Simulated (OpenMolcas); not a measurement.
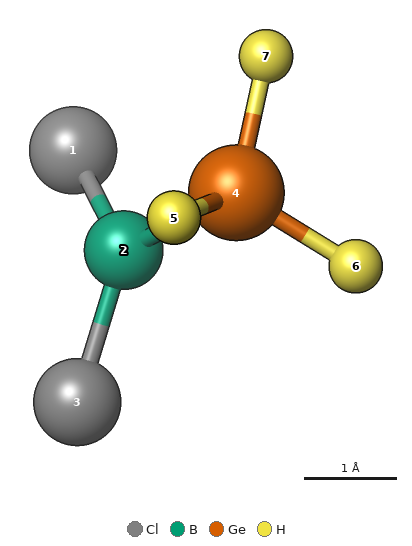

The input geometry (ball-and-stick view, seen at a tilt; atoms are numbered from 1 in the order of the input). Sticks mark near contacts.

Excited-state calculation of GeBH₃Cl₂ (part 1 of 2)

- system: GeBH₃Cl₂
- method: CASPT2/ANO-RCC-VDZ, DKH2 (OpenMolcas 26.06)

Some settings of this run were made unusual or wrong on purpose. The geometry comes from this level: PBE0-D4/def2-TZVP.

The input
```
&gateway
coord
7
angstrom
Cl       1.749500      -1.428200       1.208700
B        0.206400      -1.021900       0.511500
Cl      -1.082400      -2.191800       0.604700
Ge      -0.123100       0.798500      -0.412200
H       -0.556200       0.560600      -1.868300
H       -1.266100       1.534300       0.306700
H        1.133300       1.680500      -0.396700
basis = ANO-RCC-VDZ
group = NoSym
&seward
&rasscf
fileorb = $CurrDir/step2.RasOrb
spin = 1
nactel = 4 0 0
inactive = 35
ras2 = 4
ciroot = 2 2 1
orblisting = Nothing
orbappear = Compact
&caspt2
multistate = all
ipea = 3
```

Command:
```bash
export MOLCAS_MEM=1860
pymolcas step11.input > step11.log
```

Output
```
--- Start Module: gateway ---

                                              &GATEWAY

                       available to each process: 1.9 GB of memory, 1 thread

++    Symmetry information:
      ---------------------

                    Character Table for C1

                             E
                    a        1  x, y, xy, Rz, z, xz, Ry, yz, Rx, I
--

++    Basis set information:
      ----------------------

      Basis set label: CL.ANO-RCC...4S3P.

      Electronic valence basis set:
      ------------------
      Associated Effective Charge  17.000000 au
      Associated Actual Charge     17.000000 au
      Nuclear Model: Point charge

      Shell  nPrim  nBasis  Cartesian Spherical Contaminant
         s      17       4        X
         p      12       3        X

      Basis set label: B.ANO-RCC...3S2P.

      Electronic valence basis set:
      ------------------
      Associated Effective Charge   5.000000 au
      Associated Actual Charge      5.000000 au
      Nuclear Model: Point charge

      Shell  nPrim  nBasis  Cartesian Spherical Contaminant
         s      14       3        X
         p       9       2        X

      Basis set label: CL.ANO-RCC...4S3P.

      Electronic valence basis set:
      ------------------
      Associated Effective Charge  17.000000 au
      Associated Actual Charge     17.000000 au
      Nuclear Model: Point charge

      Shell  nPrim  nBasis  Cartesian Spherical Contaminant
         s      17       4        X
         p      12       3        X

      Basis set label: GE.ANO-RCC...5S4P1D.

      Electronic valence basis set:
      ------------------
      Associated Effective Charge  32.000000 au
      Associated Actual Charge     32.000000 au
      Nuclear Model: Point charge

      Shell  nPrim  nBasis  Cartesian Spherical Contaminant
         s      20       5        X
         p      17       4        X
         d      11       1                 X

      Basis set label: H.ANO-RCC...2S.

      Electronic valence basis set:
      ------------------
      Associated Effective Charge   1.000000 au
      Associated Actual Charge      1.000000 au
      Nuclear Model: Point charge

      Shell  nPrim  nBasis  Cartesian Spherical Contaminant
         s       8       2        X
--

++    Molecular structure info:
      -------------------------

                    ************************************************
                    **** Cartesian Coordinates / bohr, angstrom ****
                    ************************************************

     Center  Label                x              y              z                     x              y              z
        1      CL1              3.306076      -2.698907       2.284112              1.749500      -1.428200       1.208700
        2      B2               0.390039      -1.931111       0.966595              0.206400      -1.021900       0.511500
        3      CL3             -2.045440      -4.141902       1.142717             -1.082400      -2.191800       0.604700
        4      GE4             -0.232625       1.508946      -0.778945             -0.123100       0.798500      -0.412200
        5      H5              -1.051066       1.059380      -3.530575             -0.556200       0.560600      -1.868300
        6      H6              -2.392582       2.899407       0.579579             -1.266100       1.534300       0.306700
        7      H7               2.141627       3.175685      -0.749654              1.133300       1.680500      -0.396700

                    ***************************************
                    *    InterNuclear Distances / bohr    *
                    ***************************************

               1 CL1           2 B2            3 CL3           4 GE4           5 H5            6 H6
    1 CL1      0.000000
    2 B2       3.290688        0.000000
    3 CL3      5.658952        3.293960        0.000000
    4 GE4      6.293707        3.907508        6.237882        0.000000
    5 H5       8.180464        5.589666        7.062703        2.905757        0.000000
    6 H6       8.168308        5.588083        7.072316        2.905922        4.698801        0.000000
    7 H7       6.713457        5.665063        8.640582        2.901025        4.733450        4.733101

               7 H7
    7 H7       0.000000

                    *******************************************
                    *    InterNuclear Distances / angstrom    *
                    *******************************************

               1 CL1           2 B2            3 CL3           4 GE4           5 H5            6 H6
    1 CL1      0.000000
    2 B2       1.741357        0.000000
    3 CL3      2.994588        1.743089        0.000000
    4 GE4      3.330487        2.067764        3.300945        0.000000
    5 H5       4.328915        2.957924        3.737422        1.537660        0.000000
    6 H6       4.322482        2.957086        3.742509        1.537748        2.486498        0.000000
    7 H7       3.552609        2.997822        4.572399        1.535156        2.504834        2.504649

               7 H7
    7 H7       0.000000

                    **************************************
                    *    Valence Bond Angles / degree    *
                    **************************************
                          Atom centers                 Phi
                      5 H5       4 GE4      6 H6       107.90
                      5 H5       4 GE4      7 H7       109.21
                      6 H6       4 GE4      7 H7       109.19
--

            Nuclear Potential Energy            367.12845580 au

--- Stop Module: gateway /rc=_RC_ALL_IS_WELL_ ---

--- Start Module: seward ---

                                              &SEWARD

                       available to each process: 1.9 GB of memory, 1 thread

               SEWARD will generate:
                  Multipole Moment integrals up to order  2
                  Kinetic Energy integrals
                  Nuclear Attraction integrals (point charge)
                  One-Electron Hamiltonian integrals
                  Velocity integrals
                  Relativistic Douglas-Kroll-Hess integrals:
                    - Parametrization         : EXP
                    - DKH order of Hamiltonian: 2
                    - DKH order of Properties : 0
                         - multipole moment operators
                         - electric potential operators
                         - contact operators
                  Orbital angular momentum around (  0.1892  -0.8977   0.4380 )
                  Velocity quadrupole around (  0.1892  -0.8977   0.4380 )
                  Atomic mean-field integrals
                  Two-Electron Repulsion integrals

                   Integrals are discarded if absolute value <: 1.00E-14
                   Integral cutoff threshold is set to       <: 1.00E-16

            Nuclear Potential Energy            367.12845580 au

      Basis set specifications :
      Symmetry species         a
      Basis functions           63

--- Stop Module: seward /rc=_RC_ALL_IS_WELL_ ---
--- Module seward spent 5 seconds ---

--- Start Module: rasscf ---

                                              &RASSCF

                       available to each process: 1.9 GB of memory, 1 thread

      Header of the ONEINT file:
      --------------------------

      OrdInt status: non-squared

      Cartesian coordinates in angstrom:
      -----------------------------------------------------
      No.  Label        X            Y            Z
      -----------------------------------------------------
       1   CL1        1.74950000  -1.42820000   1.20870000
       2   B2         0.20640000  -1.02190000   0.51150000
       3   CL3       -1.08240000  -2.19180000   0.60470000
       4   GE4       -0.12310000   0.79850000  -0.41220000
       5   H5        -0.55620000   0.56060000  -1.86830000
       6   H6        -1.26610000   1.53430000   0.30670000
       7   H7         1.13330000   1.68050000  -0.39670000
      -----------------------------------------------------
      Nuclear repulsion energy =  367.12845580

++    Wave function specifications:
      -----------------------------

      Number of closed shell electrons          70
      Number of electrons in active shells       4
      Max number of holes in RAS1 space          0
      Max nr of electrons in RAS3 space          0
      Number of inactive orbitals               35
      Number of active orbitals                  4
      Number of secondary orbitals              24
      Spin quantum number                      0.0
      State symmetry                             1
--

++    Orbital specifications:
      -----------------------

      Symmetry species                           1
                                                 a
      Frozen orbitals                            0
      Inactive orbitals                         35
      Active orbitals                            4
      RAS1 orbitals                              0
      RAS2 orbitals                              4
      RAS3 orbitals                              0
      Secondary orbitals                        24
      Deleted orbitals                           0
      Number of basis functions                 63
--

++    CI expansion specifications:
      ----------------------------

      Number of CSFs                            20
      Number of spin combinations               21
      Number of determinants                    36
      Number of root(s) required                 2
      Root chosen for geometry opt.              2
      CI roots used                              1     2
      weights                                0.500 0.500
      highest root included in the CI            2
      max. size of the explicit Hamiltonian     20
--

++    Optimization specifications:
      ----------------------------

      RASSCF algorithm: Conventional
      Maximum number of macro iterations       200
      Maximum number of SX iterations          100
      Threshold for RASSCF energy            1.000E-08
      Threshold for max MO rotation          1.000E-01
      Threshold for max BLB element          1.000E-04
      Level shift parameter                  5.000E-01
      Make Quasi-Newton update
--

      The MO-coefficients are taken from the file:
      step2.RasOrb
      Title: RASSCF average (pseudo-natural) orbitals

      Total molecular charge    0.00

      ************************************************************************************************************************
      *                                            Wave function control section                                             *
      ************************************************************************************************************************

                                         RASSCF iterations: Energy and convergence statistics
                                         ----------------------------------------------------

          iter iter root      energy       change     param      element    value   shift minimum  type update hh:mm:ss
 Nr of preliminary CI iterations:   1
      Total energies have been shifted. Add                -3000.00 au
        1   1    4    0   -45.21337623    0.00E+00  -3.18E-05   35  36 1  7.92E-06   0.22   0.00    SX    NO    0:00:00
        2   1    3    0   -45.21337623   -7.57E-10  -2.83E-05   35  36 1  7.05E-06   0.22   0.00    SX    NO    0:00:00
        3   1    3    0   -45.21337623   -4.41E-10  -2.52E-05   35  36 1  6.28E-06   0.22   0.00    SX    NO    0:00:00
        4   1    3    0   -45.21337623   -3.32E-10  -2.25E-05   35  36 1  5.61E-06   0.22   0.00    SX    NO    0:00:00
      Convergence after  4 iterations
        5   1    3    0   -45.21337623   -2.60E-10  -2.25E-05   35  36 1  5.01E-06   0.22   0.00    SX    NO    0:00:00

      ************************************************************************************************************************
                                                      Wave function printout:
                       occupation of active orbitals, and spin coupling of open shells (u,d: Spin up or down)
      ************************************************************************************************************************

      Note: transformation to natural orbitals
      has been made, which may change the order of the CSFs.

      printout of CI-coefficients larger than  0.05 for root  1
      energy=   -3045.311896
      conf/sym  1111     Coeff  Weight
             1  2200  -0.99255 0.98515
             8  2002   0.10435 0.01089

      printout of CI-coefficients larger than  0.05 for root  2
      energy=   -3045.114857
      conf/sym  1111     Coeff  Weight
             4  u2d0   0.99260 0.98525
            17  u0d2   0.10483 0.01099

      Natural orbitals and occupation numbers for root  1
      sym 1:   1.998007   1.972406   0.001812   0.027775

      Natural orbitals and occupation numbers for root  2
      sym 1:   1.001601   1.972494   0.999624   0.026281

      ************************************************************************************************************************
      *                                                    Final results                                                     *
      ************************************************************************************************************************

++    Final optimization conditions:
      ------------------------------

      Average CI energy                           -3045.21337623
      RASSCF energy for state  2                  -3045.11485654
      Super-CI energy                                -0.00000000
      RASSCF energy change                           -0.00000000
      Max change in MO coefficients              -1.385E-05
      Max non-diagonal density matrix element    -2.249E-05
      Maximum BLB matrix element                  5.009E-06
      (orbital pair  35,  36 in symmetry   1)
      Norm of electronic gradient            8.079E-02
--

      Final state energy(ies):
      ------------------------

::    RASSCF root number  1 Total energy:  -3045.31189591
::    RASSCF root number  2 Total energy:  -3045.11485654
      Von Neumann Entropy (Root   1) =  0.11605

      Mulliken population analysis for root number:  1
      -----------------------------------------------

++    Molecular charges:
      ------------------

      Mulliken charges per centre
      ---------------------------

                CL1     B2      CL3     GE4     H5      H6      H7
      Total   17.1449  4.8605 17.1452 31.6494  1.0581  1.0702  1.0717

      N-E     -0.1449  0.1395 -0.1452  0.3506 -0.0581 -0.0702 -0.0717

      Total electronic charge=   74.000000

      Total            charge=   -0.000000
--

      Expectation values of various properties for root number:  1
      -----------------------------------------------------------

++    Molecular properties:
      ---------------------
```

Cost: the OpenMolcas run behind this (7 atoms in its input) took 8.4 s of wall time on one thread of AMD EPYC 7R43 (Zen 3). The host was shared with other jobs.
